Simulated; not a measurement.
# Run report: SiH3Cl3O, molecular dynamics (part 1 of 3)

SiH3Cl3O, computed with RKS B3LYP-D4/def2-SVP.

It belongs to a series of runs on one base structure; here: dynamics from the highest image of the converged band.

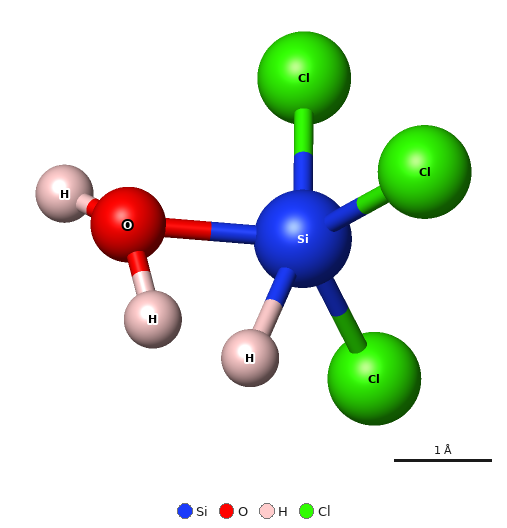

The starting structure (ball-and-stick view, seen at a tilt).

Input file:
```yaml
crystal:
  periodic: [false, false, false]
  atoms:
    - { symbol: Si, position_ang: [0.130643, -0.228825, 0.000539] }
    - { symbol: O, position_ang: [0.041836, -0.246861, 1.823094] }
    - { symbol: H, position_ang: [-0.689851, 0.059942, 2.389789] }
    - { symbol: Cl, position_ang: [1.853336, 0.462403, -0.916309] }
    - { symbol: Cl, position_ang: [-1.064419, 1.513891, -0.084862] }
    - { symbol: Cl, position_ang: [-1.081796, -1.519894, -1.083961] }
    - { symbol: H, position_ang: [0.977486, -1.571135, 0.595049] }
    - { symbol: H, position_ang: [0.563967, -1.238922, 1.575262] }
basis:
  gaussian: { orbitals: def2-SVP }
hamiltonian:
  xc: b3lyp
  dispersion: d4
md:
  timestep: 0.5
  n_steps: 200
  ensemble: nve
  temperature: 100.0
  initial_velocities: maxwell_boltzmann
  seed: 10047
```

Hardware: 2 threads of Arm Neoverse V2, 24 GiB of memory available, shared host.

Command:
```bash
dft run input.yaml --threads 2 --pin off --max-ram 3072MiB --backend cpu --events-out ev --progress --plain --runs-dir out
```

Log:
```
Engine: dft, aarch64-unknown-linux-gnu
Functional definition: B3LYP
  parameter a0 = 0.2
  parameter ax = 0.72
  parameter ac = 0.81
  exchange = (1 - a0 - ax)*slater_x + ax*b88_x + a0*exact_x
  correlation = (1 - ac)*vwn_rpa_c + ac*lyp_c
999 factors; integrals over basis functions are off by at most 4.2e-4 eV
mean field evaluation 1: about -47526.0501 eV, gradient 4.4e1 eV
mean field evaluation 2: about -47519.7168 eV, gradient 7.4e1 eV
mean field evaluation 4: about -47529.5002 eV, gradient 1.9e0 eV
mean field evaluation 8: about -47529.5135 eV, gradient 2.1e-2 eV
mean field -47529.51349781 eV, -1746.6774043831 hartree, gradient 4.0e-5 eV, S^2 0.000000; 0 other end points of the search recorded, 0 dependent functions left out
the calculation of the forces begins
reference -47529.51373171 eV, -1746.6774129788 hartree; 38, 38 occupied and 63, 63 virtual orbitals, 999 factors
md step     0: t =     0.00 fs  T =   100.0 K  F+E_penalty+E_count = -47529.96284888 eV  E_kin = 0.077556 eV  conserved = -47529.88529288 eV  (23 SCF iters)
these checks for a lower state are left out or cut short: starts, cluster_reference, orbital_swaps, neighbouring_geometries, increment
999 factors; integrals over basis functions are off by at most 4.2e-4 eV
mean field evaluation 16: about -47529.5069 eV, gradient 7.5e-4 eV
mean field -47529.51182198 eV, -1746.6773427977 hartree, gradient 6.4e-5 eV, S^2 0.000000; 0 other end points of the search recorded, 0 dependent functions left out
the calculation of the forces begins
reference -47529.51205607 eV, -1746.6773514003 hartree; 38, 38 occupied and 63, 63 virtual orbitals, 999 factors
md step     1: t =     0.50 fs  T =    97.6 K  F+E_penalty+E_count = -47529.96095083 eV  E_kin = 0.075713 eV  conserved = -47529.88523813 eV  (25 SCF iters)
[... from here on the SCF iterations and repeated set-up lines of each step are left out, up to the last step ...]
md step     2: t =     1.00 fs  T =    91.4 K  F+E_penalty+E_count = -47529.95601647 eV  E_kin = 0.070892 eV  conserved = -47529.88512426 eV  (25 SCF iters)
md step     3: t =     1.50 fs  T =    83.5 K  F+E_penalty+E_count = -47529.94979143 eV  E_kin = 0.064789 eV  conserved = -47529.88500193 eV  (26 SCF iters)
md step     4: t =     2.00 fs  T =    76.4 K  F+E_penalty+E_count = -47529.94418006 eV  E_kin = 0.059264 eV  conserved = -47529.88491611 eV  (22 SCF iters)
md step     5: t =     2.50 fs  T =    71.7 K  F+E_penalty+E_count = -47529.94052970 eV  E_kin = 0.055636 eV  conserved = -47529.88489383 eV  (23 SCF iters)
md step     6: t =     3.00 fs  T =    70.0 K  F+E_penalty+E_count = -47529.93919139 eV  E_kin = 0.054251 eV  conserved = -47529.88494020 eV  (22 SCF iters)
md step     7: t =     3.50 fs  T =    70.1 K  F+E_penalty+E_count = -47529.93943871 eV  E_kin = 0.054401 eV  conserved = -47529.88503749 eV  (22 SCF iters)
md step     8: t =     4.00 fs  T =    70.4 K  F+E_penalty+E_count = -47529.93976105 eV  E_kin = 0.054615 eV  conserved = -47529.88514645 eV  (26 SCF iters)
md step     9: t =     4.50 fs  T =    68.7 K  F+E_penalty+E_count = -47529.93849088 eV  E_kin = 0.053275 eV  conserved = -47529.88521587 eV  (25 SCF iters)
md step    10: t =     5.00 fs  T =    63.7 K  F+E_penalty+E_count = -47529.93460904 eV  E_kin = 0.049408 eV  conserved = -47529.88520128 eV  (25 SCF iters)
md step    11: t =     5.50 fs  T =    55.9 K  F+E_penalty+E_count = -47529.92841402 eV  E_kin = 0.043321 eV  conserved = -47529.88509312 eV  (26 SCF iters)
md step    12: t =     6.00 fs  T =    47.3 K  F+E_penalty+E_count = -47529.92163210 eV  E_kin = 0.036696 eV  conserved = -47529.88493625 eV  (22 SCF iters)
md step    13: t =     6.50 fs  T =    41.1 K  F+E_penalty+E_count = -47529.91670493 eV  E_kin = 0.031891 eV  conserved = -47529.88481442 eV  (22 SCF iters)
md step    14: t =     7.00 fs  T =    39.6 K  F+E_penalty+E_count = -47529.91550574 eV  E_kin = 0.030706 eV  conserved = -47529.88479961 eV  (22 SCF iters)
md step    15: t =     7.50 fs  T =    43.0 K  F+E_penalty+E_count = -47529.91826453 eV  E_kin = 0.033367 eV  conserved = -47529.88489749 eV  (23 SCF iters)
md step    16: t =     8.00 fs  T =    49.6 K  F+E_penalty+E_count = -47529.92348559 eV  E_kin = 0.038443 eV  conserved = -47529.88504258 eV  (22 SCF iters)
md step    17: t =     8.50 fs  T =    56.5 K  F+E_penalty+E_count = -47529.92892868 eV  E_kin = 0.043782 eV  conserved = -47529.88514662 eV  (25 SCF iters)
md step    18: t =     9.00 fs  T =    61.6 K  F+E_penalty+E_count = -47529.93295082 eV  E_kin = 0.047796 eV  conserved = -47529.88515504 eV  (25 SCF iters)
md step    19: t =     9.50 fs  T =    64.9 K  F+E_penalty+E_count = -47529.93536767 eV  E_kin = 0.050299 eV  conserved = -47529.88506833 eV  (25 SCF iters)
md step    20: t =    10.00 fs  T =    67.8 K  F+E_penalty+E_count = -47529.93748283 eV  E_kin = 0.052556 eV  conserved = -47529.88492726 eV  (26 SCF iters)
md step    21: t =    10.50 fs  T =    73.1 K  F+E_penalty+E_count = -47529.94148153 eV  E_kin = 0.056697 eV  conserved = -47529.88478456 eV  (26 SCF iters)
md step    22: t =    11.00 fs  T =    83.7 K  F+E_penalty+E_count = -47529.94960907 eV  E_kin = 0.064925 eV  conserved = -47529.88468378 eV  (25 SCF iters)
md step    23: t =    11.50 fs  T =   101.6 K  F+E_penalty+E_count = -47529.96347648 eV  E_kin = 0.078828 eV  conserved = -47529.88464880 eV  (25 SCF iters)
md step    24: t =    12.00 fs  T =   127.6 K  F+E_penalty+E_count = -47529.98367328 eV  E_kin = 0.098991 eV  conserved = -47529.88468181 eV  (25 SCF iters)
md step    25: t =    12.50 fs  T =   161.2 K  F+E_penalty+E_count = -47530.00974553 eV  E_kin = 0.124984 eV  conserved = -47529.88476202 eV  (25 SCF iters)
md step    26: t =    13.00 fs  T =   200.8 K  F+E_penalty+E_count = -47530.04054617 eV  E_kin = 0.155697 eV  conserved = -47529.88484913 eV  (25 SCF iters)
md step    27: t =    13.50 fs  T =   245.0 K  F+E_penalty+E_count = -47530.07488320 eV  E_kin = 0.189984 eV  conserved = -47529.88489914 eV  (25 SCF iters)
md step    28: t =    14.00 fs  T =   293.1 K  F+E_penalty+E_count = -47530.11220137 eV  E_kin = 0.227287 eV  conserved = -47529.88491442 eV  (25 SCF iters, 3 dispersion substeps)
md step    29: t =    14.50 fs  T =   345.4 K  F+E_penalty+E_count = -47530.15280439 eV  E_kin = 0.267893 eV  conserved = -47529.88491102 eV  (25 SCF iters, 3 dispersion substeps)
md step    30: t =    15.00 fs  T =   402.8 K  F+E_penalty+E_count = -47530.19736107 eV  E_kin = 0.312410 eV  conserved = -47529.88495104 eV  (24 SCF iters, 3 dispersion substeps)
md step    31: t =    15.50 fs  T =   465.4 K  F+E_penalty+E_count = -47530.24603499 eV  E_kin = 0.360961 eV  conserved = -47529.88507392 eV  (24 SCF iters, 3 dispersion substeps)
md step    32: t =    16.00 fs  T =   532.3 K  F+E_penalty+E_count = -47530.29803631 eV  E_kin = 0.412815 eV  conserved = -47529.88522114 eV  (25 SCF iters, 3 dispersion substeps)
md step    33: t =    16.50 fs  T =   602.5 K  F+E_penalty+E_count = -47530.35248555 eV  E_kin = 0.467246 eV  conserved = -47529.88524002 eV  (25 SCF iters, 3 dispersion substeps)
md step    34: t =    17.00 fs  T =   677.4 K  F+E_penalty+E_count = -47530.41042011 eV  E_kin = 0.525374 eV  conserved = -47529.88504588 eV  (24 SCF iters, 3 dispersion substeps)
md step    35: t =    17.50 fs  T =   761.8 K  F+E_penalty+E_count = -47530.47565620 eV  E_kin = 0.590844 eV  conserved = -47529.88481209 eV  (25 SCF iters, 3 dispersion substeps)
md step    36: t =    18.00 fs  T =   860.3 K  F+E_penalty+E_count = -47530.55208290 eV  E_kin = 0.667209 eV  conserved = -47529.88487398 eV  (24 SCF iters, 3 dispersion substeps)
md step    37: t =    18.50 fs  T =   971.8 K  F+E_penalty+E_count = -47530.63901299 eV  E_kin = 0.753686 eV  conserved = -47529.88532745 eV  (25 SCF iters, 3 dispersion substeps)
md step    38: t =    19.00 fs  T =  1088.3 K  F+E_penalty+E_count = -47530.72991732 eV  E_kin = 0.844041 eV  conserved = -47529.88587595 eV  (24 SCF iters, 3 dispersion substeps)
md step    39: t =    19.50 fs  T =  1199.5 K  F+E_penalty+E_count = -47530.81644624 eV  E_kin = 0.930298 eV  conserved = -47529.88614846 eV  (24 SCF iters, 3 dispersion substeps)
md step    40: t =    20.00 fs  T =  1299.2 K  F+E_penalty+E_count = -47530.89364398 eV  E_kin = 1.007609 eV  conserved = -47529.88603488 eV  (25 SCF iters, 3 dispersion substeps)
md step    41: t =    20.50 fs  T =  1388.0 K  F+E_penalty+E_count = -47530.96214817 eV  E_kin = 1.076457 eV  conserved = -47529.88569096 eV  (25 SCF iters, 3 dispersion substeps)
md step    42: t =    21.00 fs  T =  1471.4 K  F+E_penalty+E_count = -47531.02649366 eV  E_kin = 1.141132 eV  conserved = -47529.88536118 eV  (24 SCF iters, 3 dispersion substeps)
md step    43: t =    21.50 fs  T =  1555.1 K  F+E_penalty+E_count = -47531.09124210 eV  E_kin = 1.206042 eV  conserved = -47529.88519964 eV  (24 SCF iters, 3 dispersion substeps)
md step    44: t =    22.00 fs  T =  1641.6 K  F+E_penalty+E_count = -47531.15841297 eV  E_kin = 1.273184 eV  conserved = -47529.88522886 eV  (24 SCF iters, 3 dispersion substeps)
md step    45: t =    22.50 fs  T =  1730.4 K  F+E_penalty+E_count = -47531.22744919 eV  E_kin = 1.342008 eV  conserved = -47529.88544119 eV  (24 SCF iters, 3 dispersion substeps)
md step    46: t =    23.00 fs  T =  1817.5 K  F+E_penalty+E_count = -47531.29539314 eV  E_kin = 1.409554 eV  conserved = -47529.88583869 eV  (25 SCF iters, 3 dispersion substeps)
md step    47: t =    23.50 fs  T =  1895.5 K  F+E_penalty+E_count = -47531.35640908 eV  E_kin = 1.470076 eV  conserved = -47529.88633303 eV  (24 SCF iters, 3 dispersion substeps)
md step    48: t =    24.00 fs  T =  1955.2 K  F+E_penalty+E_count = -47531.40305788 eV  E_kin = 1.516391 eV  conserved = -47529.88666679 eV  (25 SCF iters, 3 dispersion substeps)
md step    49: t =    24.50 fs  T =  1991.0 K  F+E_penalty+E_count = -47531.43065967 eV  E_kin = 1.544148 eV  conserved = -47529.88651181 eV  (24 SCF iters, 3 dispersion substeps)
md step    50: t =    25.00 fs  T =  2006.9 K  F+E_penalty+E_count = -47531.44227636 eV  E_kin = 1.556481 eV  conserved = -47529.88579519 eV  (25 SCF iters, 3 dispersion substeps)
md step    51: t =    25.50 fs  T =  2016.9 K  F+E_penalty+E_count = -47531.44922714 eV  E_kin = 1.564205 eV  conserved = -47529.88502171 eV  (24 SCF iters, 3 dispersion substeps)
md step    52: t =    26.00 fs  T =  2035.0 K  F+E_penalty+E_count = -47531.46320704 eV  E_kin = 1.578251 eV  conserved = -47529.88495638 eV  (25 SCF iters, 3 dispersion substeps)
md step    53: t =    26.50 fs  T =  2062.5 K  F+E_penalty+E_count = -47531.48532538 eV  E_kin = 1.599631 eV  conserved = -47529.88569478 eV  (25 SCF iters, 3 dispersion substeps)
md step    54: t =    27.00 fs  T =  2086.7 K  F+E_penalty+E_count = -47531.50481894 eV  E_kin = 1.618326 eV  conserved = -47529.88649335 eV  (25 SCF iters, 3 dispersion substeps)
md step    55: t =    27.50 fs  T =  2092.6 K  F+E_penalty+E_count = -47531.50962910 eV  E_kin = 1.622950 eV  conserved = -47529.88667903 eV  (24 SCF iters, 3 dispersion substeps)
md step    56: t =    28.00 fs  T =  2076.3 K  F+E_penalty+E_count = -47531.49654610 eV  E_kin = 1.610323 eV  conserved = -47529.88622345 eV  (25 SCF iters, 3 dispersion substeps)
md step    57: t =    28.50 fs  T =  2045.9 K  F+E_penalty+E_count = -47531.47222130 eV  E_kin = 1.586715 eV  conserved = -47529.88550673 eV  (24 SCF iters, 3 dispersion substeps)
md step    58: t =    29.00 fs  T =  2014.9 K  F+E_penalty+E_count = -47531.44759277 eV  E_kin = 1.562686 eV  conserved = -47529.88490682 eV  (23 SCF iters, 3 dispersion substeps)
md step    59: t =    29.50 fs  T =  1995.0 K  F+E_penalty+E_count = -47531.43181183 eV  E_kin = 1.547204 eV  conserved = -47529.88460799 eV  (23 SCF iters, 3 dispersion substeps)
md step    60: t =    30.00 fs  T =  1991.7 K  F+E_penalty+E_count = -47531.42933546 eV  E_kin = 1.544697 eV  conserved = -47529.88463854 eV  (23 SCF iters, 3 dispersion substeps)
md step    61: t =    30.50 fs  T =  2004.7 K  F+E_penalty+E_count = -47531.43972808 eV  E_kin = 1.554747 eV  conserved = -47529.88498063 eV  (24 SCF iters, 3 dispersion substeps)
md step    62: t =    31.00 fs  T =  2027.3 K  F+E_penalty+E_count = -47531.45788011 eV  E_kin = 1.572331 eV  conserved = -47529.88554949 eV  (25 SCF iters, 3 dispersion substeps)
md step    63: t =    31.50 fs  T =  2048.9 K  F+E_penalty+E_count = -47531.47512442 eV  E_kin = 1.589033 eV  conserved = -47529.88609192 eV  (29 SCF iters, 3 dispersion substeps)
md step    64: t =    32.00 fs  T =  2059.3 K  F+E_penalty+E_count = -47531.48334016 eV  E_kin = 1.597125 eV  conserved = -47529.88621550 eV  (29 SCF iters, 3 dispersion substeps)
md step    65: t =    32.50 fs  T =  2057.3 K  F+E_penalty+E_count = -47531.48117457 eV  E_kin = 1.595533 eV  conserved = -47529.88564170 eV  (29 SCF iters, 3 dispersion substeps)
md step    66: t =    33.00 fs  T =  2054.3 K  F+E_penalty+E_count = -47531.47785085 eV  E_kin = 1.593222 eV  conserved = -47529.88462847 eV  (30 SCF iters, 3 dispersion substeps)
md step    67: t =    33.50 fs  T =  2069.0 K  F+E_penalty+E_count = -47531.48868890 eV  E_kin = 1.604654 eV  conserved = -47529.88403444 eV  (29 SCF iters, 3 dispersion substeps)
md step    68: t =    34.00 fs  T =  2112.0 K  F+E_penalty+E_count = -47531.52245575 eV  E_kin = 1.637964 eV  conserved = -47529.88449173 eV  (29 SCF iters, 3 dispersion substeps)
md step    69: t =    34.50 fs  T =  2175.0 K  F+E_penalty+E_count = -47531.57246363 eV  E_kin = 1.686859 eV  conserved = -47529.88560473 eV  (30 SCF iters, 3 dispersion substeps)
md step    70: t =    35.00 fs  T =  2238.0 K  F+E_penalty+E_count = -47531.62212079 eV  E_kin = 1.735668 eV  conserved = -47529.88645244 eV  (29 SCF iters, 3 dispersion substeps)
md step    71: t =    35.50 fs  T =  2284.4 K  F+E_penalty+E_count = -47531.65826982 eV  E_kin = 1.771707 eV  conserved = -47529.88656260 eV  (29 SCF iters, 3 dispersion substeps)
md step    72: t =    36.00 fs  T =  2311.4 K  F+E_penalty+E_count = -47531.67869395 eV  E_kin = 1.792603 eV  conserved = -47529.88609118 eV  (29 SCF iters, 3 dispersion substeps)
md step    73: t =    36.50 fs  T =  2327.3 K  F+E_penalty+E_count = -47531.69036401 eV  E_kin = 1.804931 eV  conserved = -47529.88543332 eV  (29 SCF iters, 3 dispersion substeps)
md step    74: t =    37.00 fs  T =  2344.8 K  F+E_penalty+E_count = -47531.70347421 eV  E_kin = 1.818565 eV  conserved = -47529.88490937 eV  (29 SCF iters, 3 dispersion substeps)
md step    75: t =    37.50 fs  T =  2374.5 K  F+E_penalty+E_count = -47531.72628436 eV  E_kin = 1.841599 eV  conserved = -47529.88468495 eV  (29 SCF iters, 3 dispersion substeps)
md step    76: t =    38.00 fs  T =  2421.1 K  F+E_penalty+E_count = -47531.76251356 eV  E_kin = 1.877682 eV  conserved = -47529.88483160 eV  (29 SCF iters, 3 dispersion substeps)
md step    77: t =    38.50 fs  T =  2481.9 K  F+E_penalty+E_count = -47531.81017531 eV  E_kin = 1.924829 eV  conserved = -47529.88534638 eV  (29 SCF iters, 3 dispersion substeps)
md step    78: t =    39.00 fs  T =  2547.0 K  F+E_penalty+E_count = -47531.86142515 eV  E_kin = 1.975356 eV  conserved = -47529.88606963 eV  (26 SCF iters, 3 dispersion substeps)
md step    79: t =    39.50 fs  T =  2602.6 K  F+E_penalty+E_count = -47531.90510804 eV  E_kin = 2.018470 eV  conserved = -47529.88663822 eV  (29 SCF iters, 3 dispersion substeps)
md step    80: t =    40.00 fs  T =  2638.1 K  F+E_penalty+E_count = -47531.93262335 eV  E_kin = 2.046001 eV  conserved = -47529.88662257 eV  (29 SCF iters, 3 dispersion substeps)
md step    81: t =    40.50 fs  T =  2654.1 K  F+E_penalty+E_count = -47531.94432145 eV  E_kin = 2.058407 eV  conserved = -47529.88591402 eV  (29 SCF iters, 3 dispersion substeps)
md step    82: t =    41.00 fs  T =  2663.3 K  F+E_penalty+E_count = -47531.95057824 eV  E_kin = 2.065516 eV  conserved = -47529.88506178 eV  (29 SCF iters, 3 dispersion substeps)
md step    83: t =    41.50 fs  T =  2680.1 K  F+E_penalty+E_count = -47531.96341970 eV  E_kin = 2.078547 eV  conserved = -47529.88487310 eV  (23 SCF iters, 3 dispersion substeps)
md step    84: t =    42.00 fs  T =  2707.2 K  F+E_penalty+E_count = -47531.98504774 eV  E_kin = 2.099586 eV  conserved = -47529.88546167 eV  (24 SCF iters, 3 dispersion substeps)
md step    85: t =    42.50 fs  T =  2733.6 K  F+E_penalty+E_count = -47532.00624573 eV  E_kin = 2.120080 eV  conserved = -47529.88616556 eV  (24 SCF iters, 3 dispersion substeps)
md step    86: t =    43.00 fs  T =  2745.6 K  F+E_penalty+E_count = -47532.01581977 eV  E_kin = 2.129402 eV  conserved = -47529.88641810 eV  (29 SCF iters, 3 dispersion substeps)
md step    87: t =    43.50 fs  T =  2737.5 K  F+E_penalty+E_count = -47532.00927641 eV  E_kin = 2.123086 eV  conserved = -47529.88618995 eV  (27 SCF iters, 3 dispersion substeps)
md step    88: t =    44.00 fs  T =  2713.0 K  F+E_penalty+E_count = -47531.98985411 eV  E_kin = 2.104122 eV  conserved = -47529.88573232 eV  (27 SCF iters, 3 dispersion substeps)
md step    89: t =    44.50 fs  T =  2681.4 K  F+E_penalty+E_count = -47531.96483868 eV  E_kin = 2.079559 eV  conserved = -47529.88527978 eV  (29 SCF iters, 3 dispersion substeps)
```

Time and hardware: the B3LYP-D4/def2-SVP dynamics run behind this (8 atoms in its input) took 6.6 min (wall time) on 2 threads of Arm Neoverse V2. The machine was shared, so the time is rough. The program was a development build.
